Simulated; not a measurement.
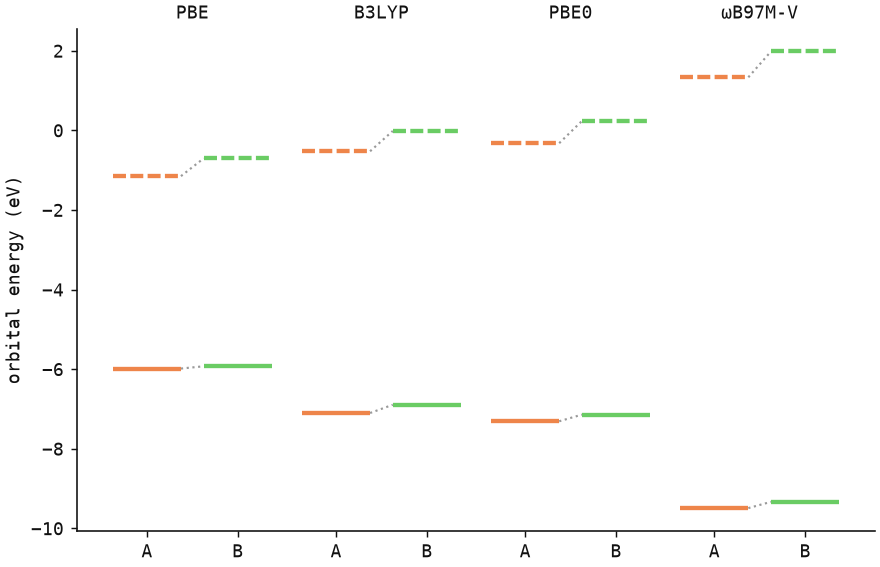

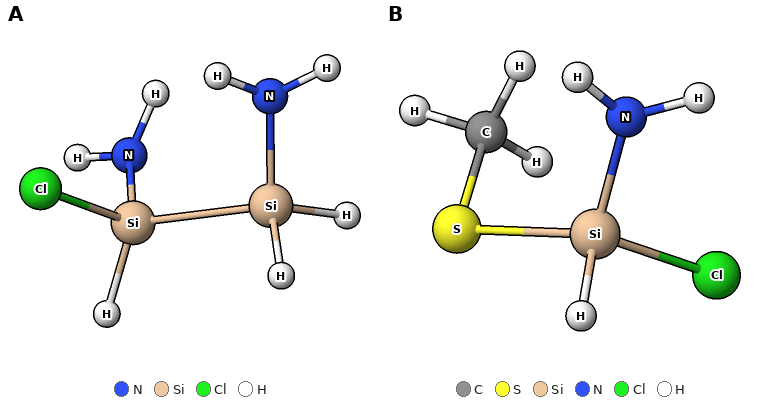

One change: A, Si₂N₂H₇Cl (SMILES N[SiH2][Si@H](N)Cl), becomes B, CH₆ClNSSi (SMILES CS[Si@H](N)Cl). SiNH₄ (bound through Si) on Si is replaced by CH₃S (bound through S). HOMO (solid) and LUMO (dashed) computed in def2-TZVPP at PBE0-D4/def2-TZVP geometries, both minima by their frequencies, gas phase. Empty levels above zero depend strongly on the basis.

Question: What does the change do to HOMO and LUMO?

Answer: PBE: the HOMO rises by 0.06 eV, the LUMO rises by 0.45 eV, and the separation goes from 4.84 to 5.22 eV. B3LYP: the HOMO rises by 0.21 eV, the LUMO rises by 0.51 eV, and the separation goes from 6.58 to 6.88 eV. PBE0: the HOMO rises by 0.17 eV, the LUMO rises by 0.56 eV, and the separation goes from 6.99 to 7.38 eV. ωB97M-V: the HOMO rises by 0.16 eV, the LUMO rises by 0.65 eV, and the separation goes from 10.83 to 11.32 eV.

Question: Do the functionals agree on the effect?

Answer: They agree on the direction for both levels; the HOMO shift lies between 0.06 and 0.21 eV and the LUMO shift between 0.45 and 0.65 eV, while the separations themselves differ by up to 6.1 eV between functionals.

Known limits of this run: one conformer of each flexible molecule.
